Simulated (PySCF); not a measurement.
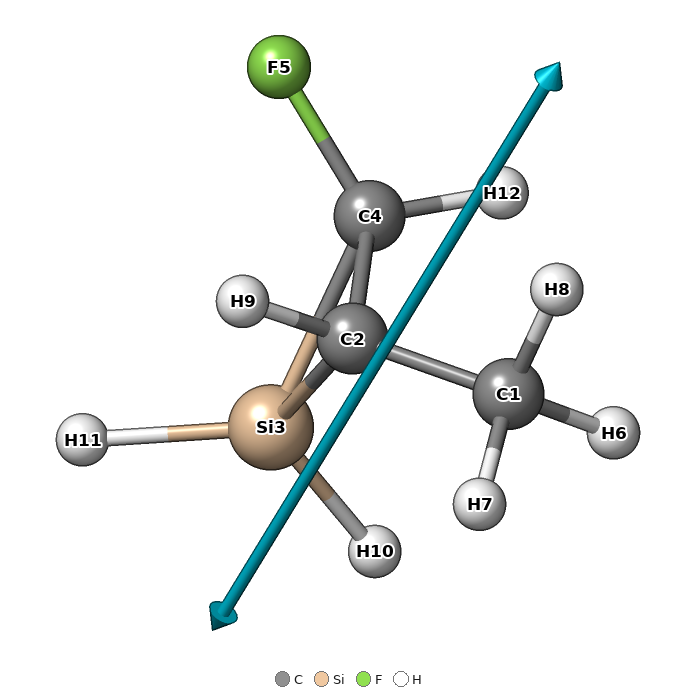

The double arrow shows the direction of the transition dipole to excited singlet state 2 (its length means nothing). The computed structure is the end point of a PBE0-D3(BJ)/def2-SVP optimisation. No frequency run is at hand to confirm it as a minimum. Level of theory: TDDFT CAM-B3LYP/def2-SVPD, vertical, gas phase, core orbitals frozen in the response (PySCF 2.14.0).

> Give its energy, strength and character.

6.37 eV (195 nm), oscillator strength 0.11, of mixed character, with the largest part HOMO → LUMO (weight 0.35); transition dipole 2.13 D.

Time and hardware: the TDDFT CAM-B3LYP/def2-SVPD run behind this (12 atoms in its input) took 53 s on one thread (processor not recorded).
